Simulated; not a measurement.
# Dielectric response of MgO (110) films, part 2 of 5

Aim: the electronic and static ε of rocksalt MgO (110) from films of several thicknesses in a field.

Plane-wave DFT, PBE, built-in PAW (the session's first sound run).

So far. Step 2 (Relaxation, 10 atoms, units 5): The gap is 1.88 eV, with the valence edge 4.57 eV and the conduction edge 2.69 eV under the upper vacuum level.

## (3) The relaxed film, single point, 10 atoms, units 5

The film was relaxed beforehand; a single point on the relaxed positions gives its levels and potential.

input.yaml reads:

```yaml
crystal:
  lattice:
    - [2.97691955, 0.0, 0.0]
    - [0.0, 4.21, 0.0]
    - [0.0, 0.0, 23.9538390976]
  atoms:
    - { symbol: Mg, position: [0.5, 0.5, 0.379123233] }
    - { symbol: O, position: [0.5, 0.0, 0.3756539323] }
    - { symbol: Mg, position: [0.0, 0.0, 0.4343001501] }
    - { symbol: O, position: [0.0, 0.5, 0.4362804128] }
    - { symbol: Mg, position: [0.5, 0.5, 0.5000000008] }
    - { symbol: O, position: [0.5, 0.0, 0.4999999998] }
    - { symbol: Mg, position: [0.0, 0.0, 0.5656998509] }
    - { symbol: O, position: [0.0, 0.5, 0.5637195849] }
    - { symbol: Mg, position: [0.5, 0.5, 0.6208767726] }
    - { symbol: O, position: [0.5, 0.0, 0.6243460629] }
kpoints:
  mp_grid: { grid: [10, 6, 1] }
hamiltonian:
  xc: pbe
scf:
  occupations: { method: fixed }
  convergence: { dr2_threshold: 1.0e-09 }
efield:
  axis: 3
  dipole_correction: true
  ramp_position: 0.97
  ramp_width: 0.06
output:
  eigenvalues: true
  write_potential: true
  write_density: true
  volumetric_format: npy
```

Command:

```sh
$ dft run input.yaml --threads 4 --pin off --max-ram 8192MiB --backend cpu --events-out ev --progress --plain --runs-dir out
```

Numbers of over 12 decimals in the logs are rounded to 6 here.

The log of the run:

```text
[...]
Crystal: 10 atoms, lattice volume = 300.209 Å³
Basis set: ecut = 420 eV, 5799 PW (Γ)
Bands: 50, of which v1, the nominal top of the filled ones, is band 40 counted from 1 (39 counted from 0)
Symmetry: 4 space group operations
k-points: 24 of 60
[...]
SCF iter   1: F=—  HF=-12467.261549 eV  |F-HF|=—  |Δ(HF+E_count)|=         —  Δρ=1.77e-3  dr2=1.26e-2  ethr=1.77e-3  p=0.000 e·Å  D=6.28e-8 V/Å  ΔV_dip=-0.00 eV  dr2_dipole=1.75e-10  V_vac-E_F(+/−)=4.59/4.59 eV  ⟨swp⟩=5.9  Hψ=4372  notcnv=0  defer=188
[...]
SCF iter   9: F=-12467.262407 eV  HF=-12467.262407 eV  |F-HF|=3.27e-10  |Δ(HF+E_count)|=  1.56e-10  Δρ=5.44e-7  dr2=7.03e-10  ethr=1.25e-12  p=0.000 e·Å  D=4.34e-7 V/Å  ΔV_dip=-0.00 eV  dr2_dipole=1.17e-12  V_vac-E_F(+/−)=4.57/4.57 eV  ⟨swp⟩=23.0  Hψ=7390  notcnv=0
SCF 1 converged in 9 iterations: F = -12467.262407 eV  dr2 = 7.03e-10
[...]
SCF converged after 9 iterations
Free energy (F): -12467.262407 eV
[...]
Internal energy: -12467.262407 eV  (E = F + TS)
E sigma→0 (E₀):  -12467.262407 eV
Fermi energy:    -0.300106 eV
Dipole field:    D = -0.000001 V/Å  (p = -0.000001 e·Å, saw-weighted, corrected)
Work function:   Φ+ = 4.5696 eV   Φ− = 4.5696 eV
[...]
--- Band table (eV; the first three rows and the last of 24) ---
  k-point 0: bands = [... 36 lower, -1.3611, -1.2576, -0.3032, -0.3001, 1.5775, 2.0324, 4.0749, 4.4142, ... 6 higher]
  k-point 1: bands = [... 36 lower, -1.2961, -1.2550, -0.3243, -0.3238, 1.9991, 2.2449, 4.3422, 4.6557, ... 6 higher]
  k-point 2: bands = [... 36 lower, -1.3865, -1.2052, -0.3672, -0.3671, 2.6497, 2.7333, 5.0714, 5.3112, ... 6 higher]
  k-point 23: bands = [... 36 lower, -1.8412, -1.7386, -1.4611, -0.9334, 4.5729, 4.9075, 6.7811, 6.7888, ... 6 higher]
```

Wall time 12 s (4 threads of Arm Neoverse V1, shared host); peak memory 0.78 GiB; 47 s of CPU time.

Numbers from this step:

* dipole along the normal: -1.25e-6 e·Å
* ionisation energy, upper face: 4.570 eV

Running mean over 1.488 Å of the planar mean; the ramp of the sawtooth is left out. Electron's electrostatic potential energy less the highest filled level against z:

| z (Å) | electron's electrostatic potential energy less the highest filled level (eV) |
| --- | --- |
| 3 | 4.57 |
| 4 | 4.57 |
| 5 | 4.57 |
| 6 | 4.56 |
| 7 | 4.40 |
| 8 | 1.79 |
| 9 | -5.62 |
| 10 | -6.94 |
| 11 | -5.62 |
| 12 | -5.89 |
| 13 | -5.66 |
| 14 | -7.00 |
| 15 | -5.46 |
| 16 | 2.11 |
| 17 | 4.42 |
| 18 | 4.56 |
| 19 | 4.57 |
| 20 | 4.57 |

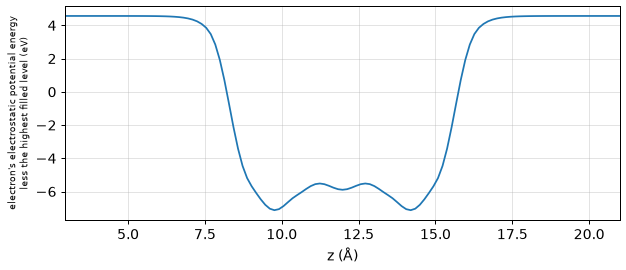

Electron's electrostatic potential energy less the highest filled level, plotted against z.

The gap is 1.88 eV, with the valence edge 4.57 eV and the conduction edge 2.69 eV under the upper vacuum level.

## (4) Atoms held, 10 atoms, units 5, field 0.05 V/Å

A sawtooth potential applies the field, turning back in the middle of the vacuum. With the dipole correction the typed value is the field outside the slab. The induced dipole is small, so the SCF threshold is tight.

Edit input.yaml of step 3 so:

```diff
@@ -22,3 +22,3 @@
   occupations: { method: fixed }
-  convergence: { dr2_threshold: 1.0e-09 }
+  convergence: { dr2_threshold: 1.0e-10 }
 efield:
@@ -28,4 +28,4 @@
   ramp_width: 0.06
+  amplitude: 0.05
 output:
-  eigenvalues: true
   write_potential: true
```

The log of the run:

```text
[...]
Crystal: 10 atoms, lattice volume = 300.209 Å³
Basis set: ecut = 420 eV, 5799 PW (Γ)
Bands: 50, of which v1, the nominal top of the filled ones, is band 40 counted from 1 (39 counted from 0)
Symmetry: 4 space group operations
k-points: 24 of 60
[...]
SCF iter   1: F=—  HF=-12478.039431 eV  |F-HF|=—  |Δ(HF+E_count)|=         —  Δρ=9.77e-2  dr2=3.48e1  ethr=3.10e-3  p=0.030 e·Å  D=1.78e-2 V/Å  ΔV_dip=-0.43 eV  dr2_dipole=2.33e-4  V_vac-E_F(+/−)=12.35/11.68 eV  ⟨swp⟩=6.0  Hψ=4537  notcnv=0  defer=178
[...]
SCF iter  14: F=-12467.262972 eV  HF=-12467.262972 eV  |F-HF|=5.82e-11  |Δ(HF+E_count)|=  6.55e-11  Δρ=1.04e-7  dr2=2.12e-11  ethr=1.00e-12  p=0.023 e·Å  D=1.36e-2 V/Å  ΔV_dip=-0.33 eV  dr2_dipole=2.36e-14  V_vac-E_F(+/−)=4.90/4.13 eV  ⟨swp⟩=23.8  Hψ=6502  notcnv=0
[...]
SCF 1 converged in 14 iterations: F = -12467.262972 eV  dr2 = 2.12e-11
[...]
SCF converged after 14 iterations
[...]
Free energy (F): -12467.262972 eV
[...]
Internal energy: -12467.262972 eV  (E = F + TS)
E sigma→0 (E₀):  -12467.262972 eV
Fermi energy:    -0.259737 eV
Dipole field:    D = 0.013609 V/Å  (p = 0.022578 e·Å, saw-weighted, corrected)
Work function:   not extracted (applied field tilts the vacuum); planar V_es + V_field profile in the machine report
[...]
--- Band table (eV; the first three rows and the last of 24) ---
  k-point 0: bands = [... 36 lower, -1.3592, -1.2578, -0.3439, -0.2597, 1.5692, 2.0396, 3.9792, 4.4931, ... 6 higher]
  k-point 1: bands = [... 36 lower, -1.2963, -1.2530, -0.3665, -0.2820, 1.9826, 2.2601, 4.2394, 4.7418, ... 6 higher]
  k-point 2: bands = [... 36 lower, -1.3867, -1.2011, -0.4099, -0.3247, 2.6099, 2.7722, 4.9512, 5.4141, ... 6 higher]
  k-point 23: bands = [... 36 lower, -1.8360, -1.7328, -1.4639, -0.9307, 4.5654, 4.9146, 6.7124, 6.8569, ... 6 higher]
```

The job ended after 15 s (4 threads; peak memory 0.77 GiB; 57 s of CPU time).

Numbers from this step:

```yaml
gap_on_the_k_mesh: 1.829 eV
dipole_along_the_normal: 0.02258 e·Å
```

The dipole is 0.0226 e·Å, and the gap on the mesh 1.829 eV.

## (5) Atoms held, 10 atoms, units 5, field -0.05 V/Å

Edit input.yaml of step 4 so:

```diff
@@ -28,3 +28,3 @@
   ramp_width: 0.06
-  amplitude: 0.05
+  amplitude: -0.05
 output:
```

The log of the run:

```text
[...]
Crystal: 10 atoms, lattice volume = 300.209 Å³
Basis set: ecut = 420 eV, 5799 PW (Γ)
Bands: 50, of which v1, the nominal top of the filled ones, is band 40 counted from 1 (39 counted from 0)
Symmetry: 4 space group operations
k-points: 24 of 60
[...]
k-point 0: bands = [... 36 lower, -1.3592, -1.2578, -0.3439, -0.2597, 1.5692, 2.0396, 3.9792, 4.4931, ... 6 higher]
  k-point 1: bands = [... 36 lower, -1.2963, -1.2530, -0.3665, -0.2820, 1.9826, 2.2601, 4.2394, 4.7418, ... 6 higher]
  k-point 2: bands = [... 36 lower, -1.3867, -1.2011, -0.4099, -0.3247, 2.6099, 2.7722, 4.9512, 5.4141, ... 6 higher]
  k-point 23: bands = [... 36 lower, -1.8360, -1.7328, -1.4639, -0.9307, 4.5654, 4.9146, 6.7124, 6.8570, ... 6 higher]
[key lines of the parts left out:]
SCF converged after 14 iterations
Free energy (F): -12467.262972 eV
Fermi energy:    -0.259735 eV
Dipole field:    D = -0.013608 V/Å  (p = -0.022577 e·Å, saw-weighted, corrected)
```

Wall time 14 s (4 threads); peak memory 0.77 GiB; 56 s of CPU time.

The dipole is -0.0226 e·Å, and the gap on the mesh 1.829 eV.

## (6) Response with the atoms held, 10 atoms, units 5

This step: plane-wave DFT, PBE, built-in PAW; response to a field along the normal, atoms held.

The two fields give this film's response with the atoms held: the electronic part.

Numbers from this step:

```
equivalent conductor thickness p/(ε₀AE) : 6.520 Å
distance between the outer atoms        : 5.957 Å
thickness                               : 7.442 Å
```

Local field over the applied field, running mean. From the potentials at -0.05 and 0.05 V/Å; running mean over 1.488 Å, taken twice. The local field over applied field by z:

| z (Å) | local field over applied field |
| --- | --- |
| 5 | 0.995 |
| 6 | 0.966 |
| 7 | 0.829 |
| 8 | 0.507 |
| 9 | 0.244 |
| 10 | 0.242 |
| 11 | 0.294 |
| 12 | 0.295 |
| 13 | 0.293 |
| 14 | 0.239 |
| 15 | 0.251 |
| 16 | 0.524 |
| 17 | 0.841 |
| 18 | 0.969 |
| 19 | 0.995 |

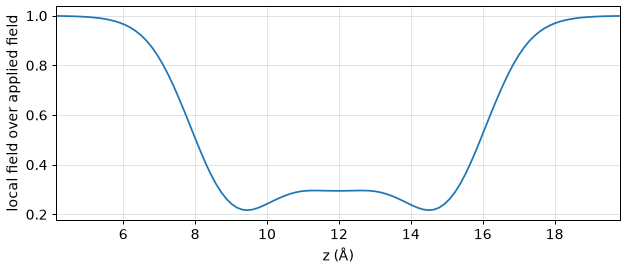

Local field over applied field, plotted against z.

The induced electron density oscillates, so the rows of the table below give means over windows of 2 Å about each position, cut where the curve ends. Its maxima inside the range that stand out by 2 % of the span (Å: e/Å³ per V/Å): 8.0: 0.00309, 9.0: 0.00122, 10.8: 3.3e-4, 12.1: 6.0e-4, 13.9: 0.00117, 15.2: -1.2e-4. Its minima: 8.7: 1.2e-4, 10.1: -0.00117, 11.8: -6.0e-4, 13.3: -3.3e-4, 14.9: -0.00122, 16.0: -0.00309.

Electrons, planar mean, per unit field. The induced electron density by z; means over each step:

| z (Å) | induced electron density (e/Å³ per V/Å) |
| --- | --- |
| 6 | 3.2e-4 |
| 8 | 0.00189 |
| 10 | -2.8e-4 |
| 12 | -4.6e-6 |
| 14 | 2.7e-4 |
| 16 | -0.00190 |
| 18 | -2.9e-4 |

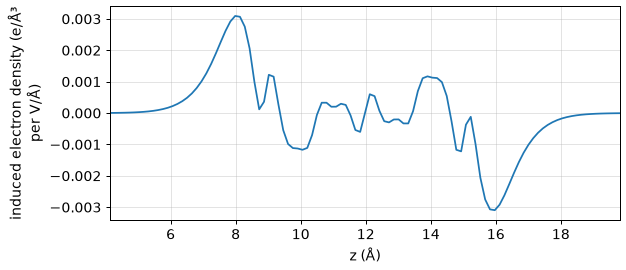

Induced electron density, plotted against z.

By hand: between -0.05 and 0.05 V/Å the dipole changes by 0.04516 e·Å, a slope of 0.4516 e·Å²/V. A perfect conductor of thickness t has p = ε₀AEt, so t = 180.95 × 0.4516 / 12.533 = 6.52 Å (e/ε₀ = 180.95 V·Å, A in Å²).

The induced dipole is that of a conductor 6.52 Å thick.

## (7) Field on, atoms free, 10 atoms, field 0.05 V/Å

This step: plane-wave DFT, PBE, built-in PAW.

Now the atoms may follow the field. A weak field makes forces of meV/Å to tens of meV/Å, so the force tolerance is set well below the usual one.

Edit input.yaml of step 5 so:

```diff
@@ -28,3 +28,6 @@
   ramp_width: 0.06
-  amplitude: -0.05
+  amplitude: 0.05
+relax:
+  f_tol: 0.0006
+  max_steps: 70
 output:
```

The log of the run:

```text
[...]
Crystal: 10 atoms, lattice volume = 300.209 Å³
Basis set: ecut = 420 eV, 5799 PW (Γ), exchange–correlation on 40×60×324 points (8 copies of the dense FFT grid, shifted against one another)
Bands: 50, of which v1, the nominal top of the filled ones, is band 40 counted from 1 (39 counted from 0)
Symmetry: 4 space group operations
k-points: 24 of 60
[...]
SCF iter   1: F=—  HF=-12478.040372 eV  |F-HF|=—  |Δ(HF+E_count)|=         —  Δρ=9.77e-2  dr2=3.48e1  ethr=3.10e-3  p=0.030 e·Å  D=1.78e-2 V/Å  ΔV_dip=-0.43 eV  dr2_dipole=2.33e-4  V_vac-E_F(+/−)=12.35/11.68 eV  ⟨swp⟩=6.0  Hψ=4537  notcnv=0  defer=178
[...]
SCF iter  14: F=-12467.262597 eV  HF=-12467.262597 eV  |F-HF|=4.55e-11  |Δ(HF+E_count)|=  8.37e-11  Δρ=1.20e-7  dr2=2.80e-11  ethr=1.00e-12  p=0.023 e·Å  D=1.36e-2 V/Å  ΔV_dip=-0.33 eV  dr2_dipole=4.45e-14  V_vac-E_F(+/−)=4.90/4.13 eV  ⟨swp⟩=8.1  Hψ=6000  notcnv=0
SCF 1 converged in 14 iterations: F = -12467.262597 eV  dr2 = 2.80e-11
[...]
relax step   1: F+E_penalty+E_count = -12467.26259734 eV  Δ(F+E_penalty+E_count) = +0.000e0 eV  max|allowed force component| = 3.158e-2 eV/Å  Δτ_max = 0.0000 Å  (14 SCF iters, accepted)
[...]
SCF iter   8: F=-12467.262710 eV  HF=-12467.262710 eV  |F-HF|=5.09e-11  |Δ(HF+E_count)|=  8.73e-11  Δρ=7.16e-8  dr2=1.43e-11  ethr=1.00e-12  p=0.026 e·Å  D=1.56e-2 V/Å  ΔV_dip=-0.37 eV  dr2_dipole=2.68e-13  V_vac-E_F(+/−)=4.89/4.17 eV  ⟨swp⟩=7.2  Hψ=5789  notcnv=0
SCF 2 converged in 8 iterations: F = -12467.262710 eV  dr2 = 1.43e-11
[...]
relax step   2: F+E_penalty+E_count = -12467.26270979 eV  Δ(F+E_penalty+E_count) = -1.125e-4 eV  max|allowed force component| = 1.598e-2 eV/Å  Δτ_max = 0.0013 Å  (8 SCF iters, accepted)
SCF iter   1: F=—  HF=-12467.262711 eV  |F-HF|=—  |Δ(HF+E_count)|=         —  Δρ=4.12e-5  dr2=3.71e-5  ethr=1.63e-7  p=0.026 e·Å  D=1.56e-2 V/Å  ΔV_dip=-0.37 eV  dr2_dipole=1.58e-5  V_vac-E_F(+/−)=4.89/4.17 eV  ⟨swp⟩=2.3  Hψ=2000  notcnv=0  defer=171
[...]
SCF iter   7: F=-12467.262736 eV  HF=-12467.262736 eV  |F-HF|=1.02e-10  |Δ(HF+E_count)|=  1.06e-10  Δρ=1.07e-7  dr2=3.79e-11  ethr=1.00e-12  p=0.028 e·Å  D=1.69e-2 V/Å  ΔV_dip=-0.40 eV  dr2_dipole=6.75e-12  V_vac-E_F(+/−)=4.89/4.20 eV  ⟨swp⟩=8.0  Hψ=6214  notcnv=0
SCF 3 converged in 7 iterations: F = -12467.262736 eV  dr2 = 3.79e-11
relax step   3: F+E_penalty+E_count = -12467.26273586 eV  Δ(F+E_penalty+E_count) = -2.607e-5 eV  max|allowed force component| = 1.756e-3 eV/Å  Δτ_max = 0.0006 Å  (7 SCF iters, accepted)
SCF iter   1: F=—  HF=-12467.262693 eV  |F-HF|=—  |Δ(HF+E_count)|=         —  Δρ=4.32e-6  dr2=1.57e-7  ethr=1.27e-8  p=0.028 e·Å  D=1.69e-2 V/Å  ΔV_dip=-0.40 eV  dr2_dipole=3.27e-8  V_vac-E_F(+/−)=4.89/4.20 eV  ⟨swp⟩=2.1  Hψ=1880  notcnv=0  defer=127
[...]
SCF iter   5: F=-12467.262736 eV  HF=-12467.262736 eV  |F-HF|=2.00e-11  |Δ(HF+E_count)|=  5.64e-11  Δρ=1.06e-7  dr2=2.20e-11  ethr=1.00e-12  p=0.028 e·Å  D=1.70e-2 V/Å  ΔV_dip=-0.41 eV  dr2_dipole=1.10e-12  V_vac-E_F(+/−)=4.89/4.20 eV  ⟨swp⟩=6.0  Hψ=6414  notcnv=0
SCF 4 converged in 5 iterations: F = -12467.262736 eV  dr2 = 2.20e-11
relax step   4: F+E_penalty+E_count = -12467.26273614 eV  Δ(F+E_penalty+E_count) = -2.855e-7 eV  max|allowed force component| = 3.756e-4 eV/Å  Δτ_max = 0.0001 Å  (5 SCF iters, accepted)
NSCF: frozen V_eff on 24 k-points
the band table was solved once a step of the walk had ended and its energy, with any forces and stress, was formed, with the checks that follow a solve (7542 applications of the Hamiltonian). They found nothing against the state; the energy, forces and stress were not computed again (output.eigenvalues in the input reference)
[...]
SCF converged after 5 iterations
[...]
Free energy (F): -12467.262736 eV
[...]
Internal energy: -12467.262736 eV  (E = F + TS)
E sigma→0 (E₀):  -12467.262736 eV
Fermi energy:    -0.291921 eV
Dipole field:    D = 0.016950 V/Å  (p = 0.028121 e·Å, saw-weighted, corrected)
Work function:   not extracted (applied field tilts the vacuum); planar V_es + V_field profile in the machine report
[...]
--- Forces (eV/Å), atoms counted from 1 ---
  atom   1  Mg     0.00000000     0.00000000    -0.00021455
  atom   2  O      0.00000000     0.00000000    -0.00008511
  atom   3  Mg     0.00000000     0.00000000     0.00032760
  atom   4  O      0.00000000     0.00000000     0.00027450
  atom   5  Mg     0.00000000     0.00000000    -0.00037501
  atom   6  O      0.00000000     0.00000000    -0.00023984
  atom   7  Mg     0.00000000     0.00000000     0.00035513
  atom   8  O      0.00000000     0.00000000     0.00030286
  atom   9  Mg     0.00000000     0.00000000    -0.00023453
  atom  10  O      0.00000000     0.00000000    -0.00010528
  max |Σ_I F_I| component: 5.76e-6 eV/Å
--- Band table (eV; the first three rows and the last of 24) ---
  k-point 0: bands = [... 36 lower, -1.3612, -1.2578, -0.3124, -0.2919, 1.5756, 2.0337, 4.0139, 4.4710, ... 6 higher]
  k-point 1: bands = [... 36 lower, -1.2963, -1.2552, -0.3346, -0.3145, 1.9955, 2.2481, 4.2761, 4.7193, ... 6 higher]
  k-point 2: bands = [... 36 lower, -1.3866, -1.2052, -0.3776, -0.3576, 2.6401, 2.7430, 4.9919, 5.3905, ... 6 higher]
  k-point 23: bands = [... 36 lower, -1.8411, -1.7386, -1.4618, -0.9337, 4.5717, 4.9080, 6.7537, 6.8165, ... 6 higher]
--- Relaxed structure (4 steps of the walk, 4 accepted, 0 SCFs on fresh bases) ---
  F+E_penalty+E_count = -12467.26273614 eV   max|allowed force component| = 3.756e-4 eV/Å
  atoms:
    - { symbol: Mg, position: [0.5, 0.5, 0.379185] }
    - { symbol: O, position: [0.5, 0.0, 0.375583] }
    - { symbol: Mg, position: [0.0, 0.0, 0.434315] }
    - { symbol: O, position: [0.0, 0.5, 0.436271] }
    - { symbol: Mg, position: [0.5, 0.5, 0.500056] }
    - { symbol: O, position: [0.5, 0.0, 0.499939] }
    - { symbol: Mg, position: [0.0, 0.0, 0.565723] }
    - { symbol: O, position: [0.0, 0.5, 0.563709] }
    - { symbol: Mg, position: [0.5, 0.5, 0.620933] }
    - { symbol: O, position: [0.5, 0.0, 0.624286] }
```

The job ended after 32 s (4 threads; peak memory 0.69 GiB; 2.1 min of CPU time).

No atom moved by 0.005 Å in the relaxation.

Numbers from this step:

```yaml
gap_on_the_k_mesh: 1.868 eV
dipole_along_the_normal: 0.02812 e·Å
```

The relaxation took 4 steps and lowered the energy by 1.4e-4 eV; the largest force on the free atoms ends at 3.8e-4 eV/Å.

The dipole is 0.0281 e·Å, and the gap on the mesh 1.868 eV.

## (8) Field on, atoms free, 10 atoms, field -0.05 V/Å

The opposite sign, again from the field-free geometry; the difference of the two cancels what relaxes without a field.

Edit input.yaml of step 7 so:

```diff
@@ -28,3 +28,3 @@
   ramp_width: 0.06
-  amplitude: 0.05
+  amplitude: -0.05
 relax:
```

The log of the run:

```text
[...]
Crystal: 10 atoms, lattice volume = 300.209 Å³
Basis set: ecut = 420 eV, 5799 PW (Γ), exchange–correlation on 40×60×324 points (8 copies of the dense FFT grid, shifted against one another)
Bands: 50, of which v1, the nominal top of the filled ones, is band 40 counted from 1 (39 counted from 0)
Symmetry: 4 space group operations
k-points: 24 of 60
[...]
- { symbol: O, position: [0.5, 0.0, 0.375713] }
    - { symbol: Mg, position: [0.0, 0.0, 0.434277] }
    - { symbol: O, position: [0.0, 0.5, 0.436291] }
    - { symbol: Mg, position: [0.5, 0.5, 0.499944] }
    - { symbol: O, position: [0.5, 0.0, 0.500062] }
    - { symbol: Mg, position: [0.0, 0.0, 0.565685] }
    - { symbol: O, position: [0.0, 0.5, 0.563728] }
    - { symbol: Mg, position: [0.5, 0.5, 0.620815] }
    - { symbol: O, position: [0.5, 0.0, 0.624417] }
[key lines of the parts left out:]
SCF converged after 4 iterations
Free energy (F): -12467.262736 eV
Fermi energy:    -0.291912 eV
Dipole field:    D = -0.016948 V/Å  (p = -0.028118 e·Å, saw-weighted, corrected)
```

It took 41 s on 4 threads; peak memory 0.7 GiB.

No atom moved by 0.005 Å in the relaxation.

The relaxation took 5 steps and lowered the energy by 1.4e-4 eV; the largest force on the free atoms ends at 3.8e-4 eV/Å.

The dipole is -0.0281 e·Å, and the gap on the mesh 1.868 eV.

## (9) Response with the atoms relaxed, 10 atoms, units 5

This step: plane-wave DFT, PBE, built-in PAW; response to a field along the normal, atoms relaxed.

The two relaxed runs give the static response.

Numbers from this step:

| Quantity | Value |
| --- | --- |
| equivalent conductor thickness p/(ε₀AE) | 8.120 Å |

Local field over the applied field, running mean. From the potentials at -0.05 and 0.05 V/Å; running mean over 1.488 Å, taken twice. Table of local field over applied field by z:

| z (Å) | local field over applied field |
| --- | --- |
| 6 | 0.971 |
| 8 | 0.405 |
| 10 | 0.0612 |
| 12 | 0.0363 |
| 14 | 0.0528 |
| 16 | 0.430 |
| 18 | 0.973 |

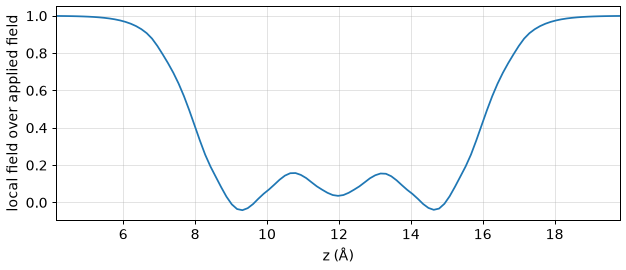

Local field over applied field, plotted against z.

The induced dipole is that of a conductor 8.12 Å thick.

(Part 2 of 5 ends here.)

[Logs are printed without paths, hosts, clocks, repeated set-up lines and the standing remarks that a program may print on its own settings, such as how far it seeks lower states.]

[Hosts, paths, dates, database ids (printed as entryN), source tags and the programs' standing remarks are cut or masked in the printed files.]

[Maps of the electrostatic potential energy from the program leave out the sawtooth potential of an applied field or a dipole correction, so their vacuum need not be flat; planar profiles and work functions include it.]
